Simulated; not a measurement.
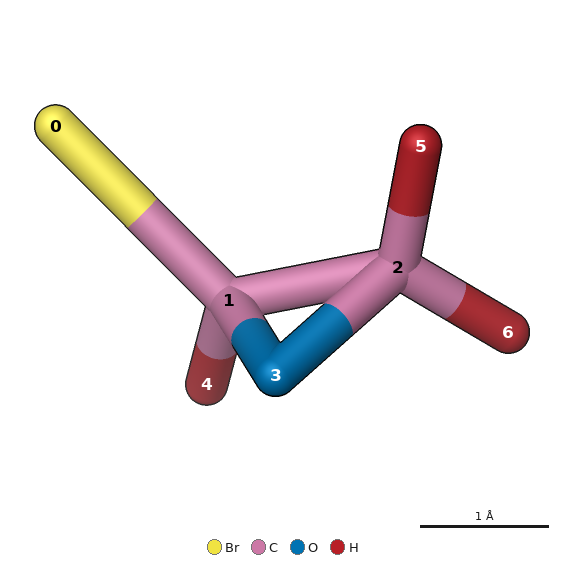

The picture shows the input geometry. Atoms are numbered from 0, in the order of the input.

Input:

```yaml
crystal:
  periodic: [false, false, false]
  atoms:
    - {symbol: Br, position_ang: [1.345694, -0.896659, -1.581266]}
    - {symbol: C, position_ang: [-0.150179, -0.459869, -0.456728]}
    - {symbol: C, position_ang: [0.018221, 0.455853, 0.656881]}
    - {symbol: O, position_ang: [-0.661116, 0.819762, -0.549422]}
    - {symbol: H, position_ang: [-0.860995, -1.278575, -0.448071]}
    - {symbol: H, position_ang: [0.985503, 0.927272, 0.798503]}
    - {symbol: H, position_ang: [-0.615727, 0.364216, 1.534302]}
basis:
  gaussian: {orbitals: "6-31G*"}
hamiltonian: {xc: {name: r2SCAN}, dispersion: d4}
md: {timestep: 0.5 fs, n_steps: 50, ensemble: nvt_langevin, temperature: 1000, initial_velocities: maxwell_boltzmann, friction: 0.01, seed: 805}
```

Command:

```sh
dft run in.yaml --threads 2 --pin off --events-out ev --progress --plain --max-ram 4352MiB
```

What the program printed (its end):

```
mean field -74203.18356792 eV, -2726.9166993968 hartree, gradient 1.4e-5 eV, S^2 0.000000; 0 other end points of the search recorded, 0 dependent functions left out
the calculation of the forces begins
reference -74203.18357442 eV, -2726.9166996356 hartree; 29, 29 occupied and 57, 57 virtual orbitals, 951 factors
951 factors; their error is unknown
mean field -74203.18356792 eV, -2726.9166993968 hartree, gradient 1.4e-5 eV, S^2 0.000000; 1 other end points of the search recorded, 0 dependent functions left out
the calculation of the forces begins
reference -74203.18357442 eV, -2726.9166996356 hartree; 29, 29 occupied and 57, 57 virtual orbitals, 951 factors
md step    50: t =    25.00 fs  T =   534.1 K  F+E_penalty+E_count = -74203.21241575 eV  E_kin = 0.483284 eV  (50 SCF iters)
Total energy: -74203.21242225 eV, -2726.9177597736 hartree
Atom 0 at     1.431108    -0.898407    -1.534538 Å, force    -0.591318    -0.005196    -0.459174 eV/Å
Atom 1 at    -0.278103    -0.411670    -0.498851 Å, force     2.033773     1.280530     0.309569 eV/Å
Atom 2 at     0.133047     0.603064     0.497477 Å, force    -1.420299     0.550198    -0.055787 eV/Å
Atom 3 at    -0.863461     0.811216    -0.592245 Å, force    -0.215196    -0.112435    -0.125014 eV/Å
Atom 4 at    -0.910608    -1.266644    -0.542468 Å, force    -0.360240    -0.753069     0.576497 eV/Å
Atom 5 at     0.912483     1.299806     0.237924 Å, force     1.021666    -0.520364     0.133928 eV/Å
Atom 6 at    -0.206662     0.723001     1.535373 Å, force    -0.468386    -0.439664    -0.380018 eV/Å
Dipole moment:    -0.201698     0.036740     0.505923 e Å
```

The calculation finished and met its thresholds.

Run time: the run behind this (7 atoms in its input) took 2.2 min on 2 threads of Arm Neoverse V1. The host was shared with other jobs. The program was a development build.
